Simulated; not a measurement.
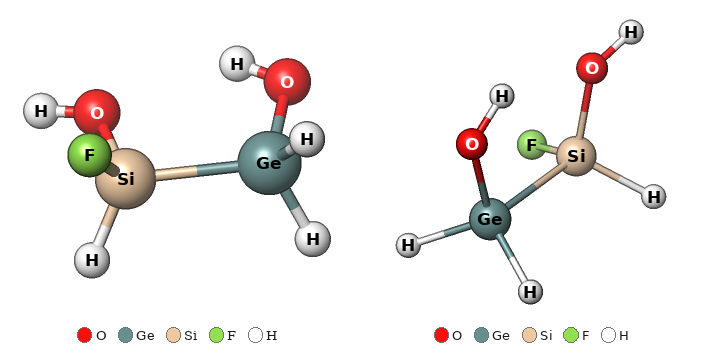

Both panels show the same species.

What does the picture show?

It has 10 atoms: 1 fluorine, 1 germanium, 5 hydrogen, 2 oxygen and 1 silicon (FGeH₅O₂Si). Its SMILES string is `[OH][GeH2][Si@H](O)F`. Among its groups: Si–H bond, Si–O bond. This geometry has C1 symmetry. Coordination: 2 O bent; 1 Ge tetrahedral; 1 Si tetrahedral.

More results for the same structure follow; atom numbers are the same in all pictures, views and colours differ. The geometry was computed by an optimisation with PBE0-D4/def2-TZVP.

## Vibrations

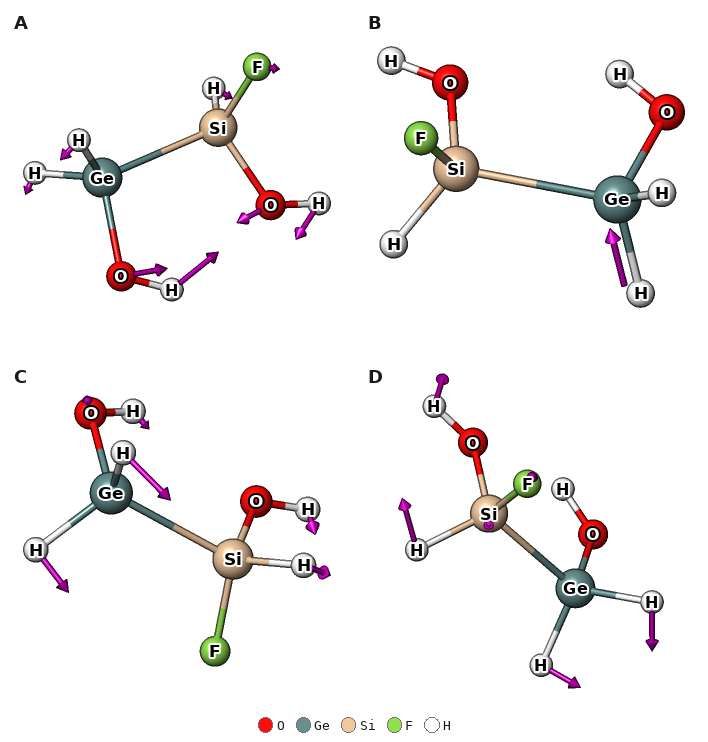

4 normal modes of one molecule or complex, as arrows. Harmonic vibrations computed with RKS PBE0-D4/def2-TZVP at a stationary point of the same level.

Match the panels to the wavenumbers 106 cm⁻¹, 744 cm⁻¹, 906 cm⁻¹, 2133 cm⁻¹.

A: 106 cm⁻¹
B: 2133 cm⁻¹, Ge–H stretching
C: 744 cm⁻¹, angle bending
D: 906 cm⁻¹

## Charges

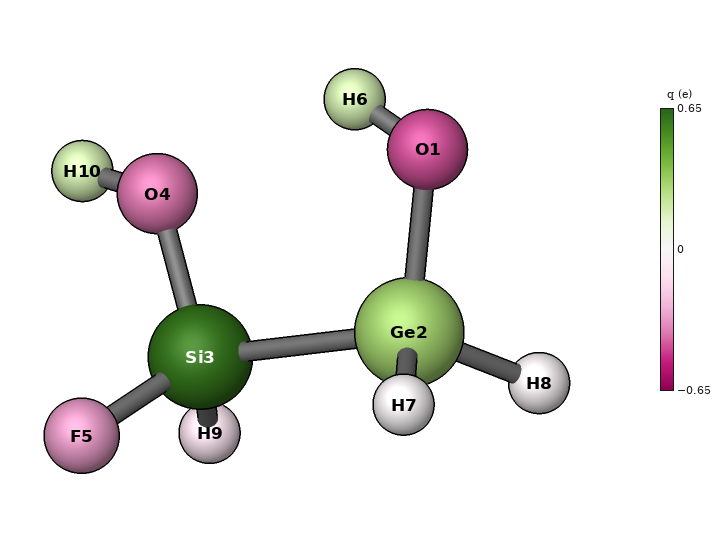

Atoms are coloured by their Mulliken charges. Method: RKS B3LYP-D4/def2-TZVPP.

Which atom carries the highest charge (most positive or least negative)?

Si3 (0.60 e).

And the lowest?

O1 (−0.44 e).

List the Mulliken charges.

```csv
atom,value (e)
O1,−0.44
Ge2,0.30
Si3,0.60
O4,−0.39
F5,−0.31
H6,0.19
H7,−0.02
H8,−0.03
H9,−0.10
H10,0.19
```

## Dipole moment

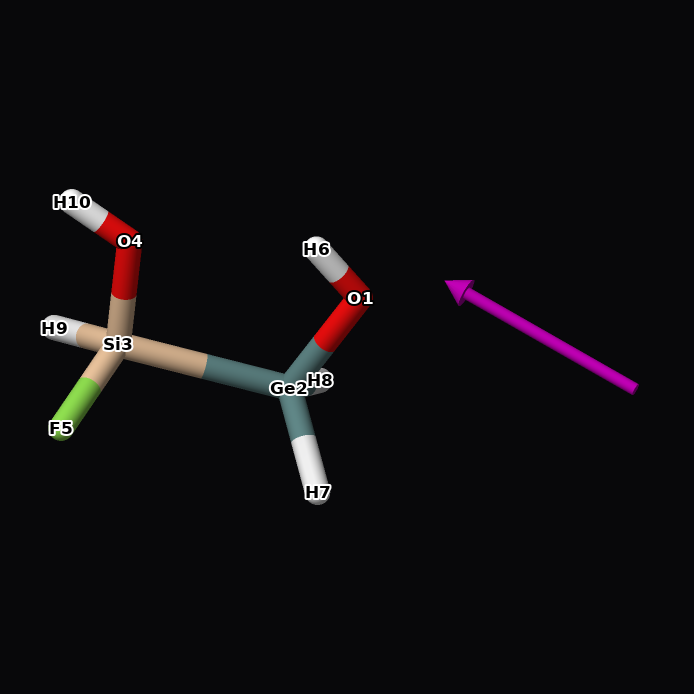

The arrow beside the molecule shows the direction of the dipole moment, from the negative to the positive end (its length means nothing). Level of theory: RKS r2SCAN-D4/def2-TZVPP.

Estimate the dipole moment.

2.69 D; it points from the side of H7 to the side of H10 (the outermost atoms at the two ends).

Mulliken values depend strongly on the basis set and can even reverse the polarity of a bond.

Wall time of the runs with 10 atoms in the input: r2SCAN-D4/def2-TZVPP single point, 5.5 s; B3LYP-D4/def2-TZVPP single point, 6 s; PBE0-D4/def2-TZVP relaxation, 50 s; PBE0-D4/def2-TZVP vibrational analysis, 2.5 min. They ran on 4 threads of Arm Neoverse V2. Launch command: `dft run in.yaml --threads 4 --pin off --events-out ev --progress --plain --max-ram 10444MiB`. This isn't a like-for-like benchmark. The hosts were shared, and the program was a development build.
